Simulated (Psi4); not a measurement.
## SnClF: geometry relaxation (part 1 of 2)

- system: SnClF, SMILES [F][Sn][Cl]
- method: PBE0/def2-SVP, RKS, core potentials def2 (Psi4 1.11)

The geometry comes from this level: PBE0-D4/def2-TZVP.

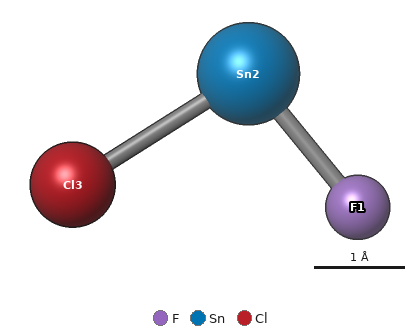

The starting structure (ball-and-stick view, seen at a tilt; atoms are numbered from 1 in the order of the input). Sticks mark near contacts.

## Results in brief

| quantity | value |
| --- | --- |
| outcome | converged |
| total energy | −773.966323 hartree |
| basis functions | 58 |
| HOMO | −8.13 eV |
| LUMO | −2.87 eV |
| dipole moment | 3.47 D |
| hardware | 1 thread of Intel Xeon (Granite Rapids), 128 GiB of memory available, shared host |
| wall time | 62 s |
| peak memory | 0.56 GiB |

## Input file (clfsn_ase.py)
```python
import numpy as np
from ase.calculators.psi4 import Psi4
from ase.io import read
from ase.optimize import FIRE

mol = read('clfsn.xyz')
calc = Psi4(atoms=mol, method='pbe0', basis='def2-SVP', memory='1600MB', num_threads=1, charge=0, multiplicity=1, label='calc')
mol.calc = calc

opt = FIRE(mol)
done = opt.run(fmax=0.01, steps=60)
print('converged:', done)
for s, p in zip(mol.symbols, mol.positions):
    print(f'{s:2s} {p[0]:12.6f} {p[1]:12.6f} {p[2]:12.6f}')
```

## File clfsn.xyz
```
3
ClFSn
F     -1.389600     0.223100    -0.744400
Sn     0.164300     0.898100     0.190700
Cl     1.214300    -1.186000     0.540500
```

Launched with:
```bash
python clfsn_ase.py
```

## The program's output
```
gradient() will perform analytic gradient computation.

   => Loading Basis Set <=

    Name: DEF2-SVP
    Role: ORBITAL
    Keyword: BASIS

    !!!  WARNING: ECP capability is in beta. Please check occupations closely.  !!!

         ---------------------------------------------------------
                                   SCF
                              RKS Reference
                        1 Threads,   1525 MiB Core
         ---------------------------------------------------------

  ==> Geometry <==

    Molecular point group: c1
    Full point group: C1

    Geometry (in Angstrom), charge = 0, multiplicity = 1:

       Center              X                  Y                   Z               Mass
    ------------   -----------------  -----------------  -----------------  -----------------
         F           -1.617588236997    -0.171336746089    -0.914427248850    18.998403162730
         SN          -0.043239247166     0.495665658851     0.031103984562   119.902201630000
         CL           1.027087583811    -1.606466180079     0.390153529834    34.968852682000

  Running in c1 symmetry.

  Rotational constants: A =      0.29530  B =      0.09840  C =      0.07380 [cm^-1]
  Rotational constants: A =   8852.98311  B =   2949.83391  C =   2212.59295 [MHz]
  Nuclear repulsion =  161.257142778995103

  Charge       = 0
  Multiplicity = 1
  Electrons    = 48
  Nalpha       = 24
  Nbeta        = 24

  ==> Algorithm <==

  SCF Algorithm Type is DF.
  DIIS enabled.
  MOM disabled.
  Fractional occupation disabled.
  Guess Type is SAD.
  Energy threshold   = 1.00e-08
  Density threshold  = 1.00e-08
  Integral threshold = 1.00e-12

  ==> Primary Basis <==

  Basis Set: DEF2-SVP
    Blend: DEF2-SVP
    Number of shells: 24
    Number of basis functions: 58
    Number of Cartesian functions: 62
    Spherical Harmonics?: true
    Max angular momentum: 2

  Core potential: DEF2-SVP
    Number of shells: 4
    Number of ECP primitives: 18
    Number of ECP core electrons: 28
    Max angular momentum: 3

  ==> DFT Potential <==

   => LibXC <=

    Version 7.1.2

   => Composite Functional: PBE0 <=

    PBE0 Hyb-GGA Exchange-Correlation Functional

    Deriv               =              1
    GGA                 =           TRUE
    Meta                =          FALSE

    Exchange Hybrid     =           TRUE
    MP2 Hybrid          =          FALSE

   => Exchange Functionals <=

    0.7500   Perdew, Burke & Ernzerhof

   => Exact (HF) Exchange <=

    0.2500               HF

   => Correlation Functionals <=

    1.0000   Perdew, Burke & Ernzerhof

   => LibXC Density Thresholds  <==

    XC_HYB_GGA_XC_PBEH:  1.00E-15

   => Molecular Quadrature <=

    Radial Scheme          =       TREUTLER
    Pruning Scheme         =           NONE
    Nuclear Scheme         =       TREUTLER

    Blocking Scheme        =         OCTREE
    BS radius alpha        =              1
    Pruning alpha          =              1
    Radial Points          =             75
    Spherical Points       =            302
    Total Points           =          64020
    Total Blocks           =            555
    Max Points             =            256
    Max Functions          =             57
    Weights Tolerance      =       1.00E-15

   => Loading Basis Set <=

    Name: (DEF2-SVP AUX)
    Role: JKFIT
    Keyword: DF_BASIS_SCF

  ==> Integral Setup <==

  DFHelper Memory: AOs need 0.012 GiB; user supplied 1.034 GiB.
  SCF_SUBTYPE=INCORE selected. In-core MEM_DF algorithm will be used.
  Using in-core AOs.

  ==> MemDFJK: Density-Fitted J/K Matrices <==

    J tasked:                   Yes
    K tasked:                   Yes
    wK tasked:                   No
    Memory [MiB]:              1058
    Algorithm:                 Core
    Schwarz Cutoff:           1E-12
    Mask sparsity (%):       3.0916
    Fitting Condition:        1E-10

   => Auxiliary Basis Set <=

  Basis Set: (DEF2-SVP AUX)
    Blend: DEF2-UNIVERSAL-JKFIT
    Number of shells: 109
    Number of basis functions: 423
    Number of Cartesian functions: 557
    Spherical Harmonics?: true
    Max angular momentum: 5

  Cached 100.0% of DFT collocation blocks in 0.083 [GiB].

  Minimum eigenvalue in the overlap matrix is 3.5994455651E-02.
  Reciprocal condition number of the overlap matrix is 1.1277673526E-02.
    Using symmetric orthogonalization.

  ==> Pre-Iterations <==

  SCF Guess: Superposition of Atomic Densities via on-the-fly atomic UHF (no occupation information).

   -------------------------
    Irrep   Nso     Nmo
   -------------------------
     A         58      58
   -------------------------
    Total      58      58
   -------------------------

  ==> Iterations <==

                           Total Energy        Delta E     RMS |[F,P]|

   @DF-RKS iter SAD:  -772.34898101947601   -7.72349e+02   0.00000e+00
   @DF-RKS iter   1:  -773.85111160812983   -1.50213e+00   9.21954e-03 ADIIS/DIIS
   @DF-RKS iter   2:  -773.38431853368877    4.66793e-01   2.13806e-02 ADIIS/DIIS
   @DF-RKS iter   3:  -773.95680652270073   -5.72488e-01   2.36459e-03 ADIIS/DIIS
   @DF-RKS iter   4:  -773.96498870779999   -8.18219e-03   8.46597e-04 ADIIS/DIIS
   @DF-RKS iter   5:  -773.96615188991143   -1.16318e-03   2.96456e-04 ADIIS/DIIS
   @DF-RKS iter   6:  -773.96631761799529   -1.65728e-04   5.60361e-05 DIIS
   @DF-RKS iter   7:  -773.96632257549470   -4.95750e-06   9.35594e-06 DIIS
   @DF-RKS iter   8:  -773.96632272741977   -1.51925e-07   1.62863e-06 DIIS
   @DF-RKS iter   9:  -773.96632273239481   -4.97505e-09   2.53474e-07 DIIS
   @DF-RKS iter  10:  -773.96632273252953   -1.34719e-10   4.75684e-08 DIIS
   @DF-RKS iter  11:  -773.96632273253488   -5.34328e-12   7.32823e-09 DIIS
  Energy and wave function converged.

  ==> Post-Iterations <==

   Electrons on quadrature grid:
      Ntotal   =   48.0000231287 ; deviation = 2.313e-05

    Orbital Energies [Eh]
    ---------------------

    Doubly Occupied:

       1A   -101.656229     2A    -24.715397     3A     -9.507097
       4A     -7.244837     5A     -7.241104     6A     -7.239818
       7A     -5.189626     8A     -3.527012     9A     -3.520842
      10A     -3.517666    11A     -1.144567    12A     -1.090086
      13A     -1.087994    14A     -1.085174    15A     -1.079860
      16A     -1.055402    17A     -0.808135    18A     -0.505161
      19A     -0.399360    20A     -0.389096    21A     -0.384497
      22A     -0.327274    23A     -0.322553    24A     -0.298723

    Virtual:

      25A     -0.105534    26A     -0.020577    27A     -0.003420
      28A      0.144607    29A      0.216839    30A      0.221931
      31A      0.266421    32A      0.318150    33A      0.353982
      34A      0.355193    35A      0.392332    36A      0.500345
      37A      0.637902    38A      0.807862    39A      0.809160
      40A      0.825712    41A      0.827783    42A      0.873262
      43A      0.969682    44A      0.977430    45A      1.218540
      46A      1.280111    47A      1.280442    48A      1.338905
      49A      1.677511    50A      3.131511    51A      3.132494
      52A      3.140859    53A      3.149474    54A      3.221663
      55A     14.382796    56A     14.711167    57A     14.979274
      58A     51.708120

    Final Occupation by Irrep:
              A
    DOCC [    24 ]
    NA   [    24 ]
    NB   [    24 ]

  @DF-RKS Final Energy:  -773.96632273253488

   => Energetics <=

    Nuclear Repulsion Energy =            161.2571427789951031
    One-Electron Energy =               -1473.5273952516618010
    Two-Electron Energy =                 581.2148842093388339
    DFT Exchange-Correlation Energy =     -42.9109544692069989
    Empirical Dispersion Energy =           0.0000000000000000
    VV10 Nonlocal Energy =                  0.0000000000000000
    Total Energy =                       -773.9663227325348771

Computation Completed

Properties will be evaluated at   0.000000,   0.000000,   0.000000 [a0]

Properties computed using the SCF density matrix

 Multipole Moments:

 ------------------------------------------------------------------------------------
     Multipole            Electronic (a.u.)      Nuclear  (a.u.)        Total (a.u.)
 ------------------------------------------------------------------------------------

 L = 1.  Multiply by 2.5417464519 to convert [e a0] to [Debye]
 Dipole X            :         -3.3209703            3.6867259            0.3657557
 Dipole Y            :         35.1844484          -33.9155030            1.2689454
 Dipole Z            :          2.0685850           -1.7252209            0.3433642
 Magnitude           :                                                    1.3645140

 ------------------------------------------------------------------------------------

	total time  =          1 seconds =       0.02 minutes

         ------------------------------------------------------------
                                   SCF GRAD
         ------------------------------------------------------------

  ==> Geometry <==

    Molecular point group: c1
    Full point group: C1

    Geometry (in Angstrom), charge = 0, multiplicity = 1:

       Center              X                  Y                   Z               Mass
    ------------   -----------------  -----------------  -----------------  -----------------
         F           -1.617588236997    -0.171336746089    -0.914427248850    18.998403162730
         SN          -0.043239247166     0.495665658851     0.031103984562   119.902201630000
         CL           1.027087583811    -1.606466180079     0.390153529834    34.968852682000

  Nuclear repulsion =  161.257142778995103

  ==> Basis Set <==

  Basis Set: DEF2-SVP
    Blend: DEF2-SVP
    Number of shells: 24
    Number of basis functions: 58
    Number of Cartesian functions: 62
    Spherical Harmonics?: true
    Max angular momentum: 2

  Core potential: DEF2-SVP
    Number of shells: 4
    Number of ECP primitives: 18
    Number of ECP core electrons: 28
    Max angular momentum: 3

  ==> DFJKGrad: Density-Fitted SCF Gradients <==

    Gradient:                    1
    J tasked:                  Yes
    K tasked:                  Yes
    wK tasked:                  No
    Integrals threads:           1
    Memory [MiB]:             1144
    Schwarz Cutoff:          1E-12
    Fitting Condition:       1E-10

   => Auxiliary Basis Set <=

  Basis Set: (DEF2-SVP AUX)
    Blend: DEF2-UNIVERSAL-JKFIT
    Number of shells: 109
    Number of basis functions: 423
    Number of Cartesian functions: 557
    Spherical Harmonics?: true
    Max angular momentum: 5

  ==> DFT Potential <==

   => LibXC <=

    Version 7.1.2

   => Composite Functional: PBE0 <=

    PBE0 Hyb-GGA Exchange-Correlation Functional

    Deriv               =              1
    GGA                 =           TRUE
    Meta                =          FALSE

    Exchange Hybrid     =           TRUE
    MP2 Hybrid          =          FALSE

   => Exchange Functionals <=

    0.7500   Perdew, Burke & Ernzerhof

   => Exact (HF) Exchange <=

    0.2500               HF

   => Correlation Functionals <=

    1.0000   Perdew, Burke & Ernzerhof

   => LibXC Density Thresholds  <==

    XC_HYB_GGA_XC_PBEH:  1.00E-15

   => Molecular Quadrature <=

    Radial Scheme          =       TREUTLER
    Pruning Scheme         =           NONE
    Nuclear Scheme         =       TREUTLER

    Blocking Scheme        =         OCTREE
    BS radius alpha        =              1
    Pruning alpha          =              1
    Radial Points          =             75
    Spherical Points       =            302
    Total Points           =          64020
    Total Blocks           =            555
    Max Points             =            256
    Max Functions          =             57
    Weights Tolerance      =       1.00E-15

  -Total Gradient:
     Atom            X                  Y                   Z
    ------   -----------------  -----------------  -----------------
       1       -0.000024225364    -0.000183068386    -0.000033733177
       2        0.000151374707    -0.000091390172     0.000073636890
       3        0.000120507351    -0.000066240839     0.000059353273

	total time  =          1 seconds =       0.02 minutes
```
